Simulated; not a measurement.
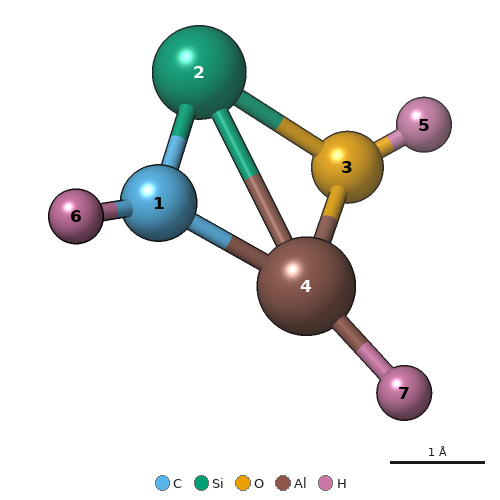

The view is orthographic, and the bar gives the scale. The geometry was computed by an optimisation with PBE0-D4/def2-TZVP. No frequency run is at hand to confirm it as a minimum.

Write Cartesian coordinates in Å in the frame of the picture: x to the right, y up, z towards the viewer, origin at the mean of the atomic positions.

```xyz
7
CH3AlOSi
C   -1.23   0.06   0.57
Si  -0.80   1.46  -0.39
O    0.79   0.45  -0.97
Al   0.35  -0.83   0.24
H    1.61   0.90  -1.16
H   -2.12  -0.08   1.17
H    1.40  -1.97   0.54
```

Run time: the PBE0-D4/def2-TZVP run behind this (7 atoms in its input) took 30 s of wall time on 2 threads of Arm Neoverse V2. The host was shared, and the program was a development build.
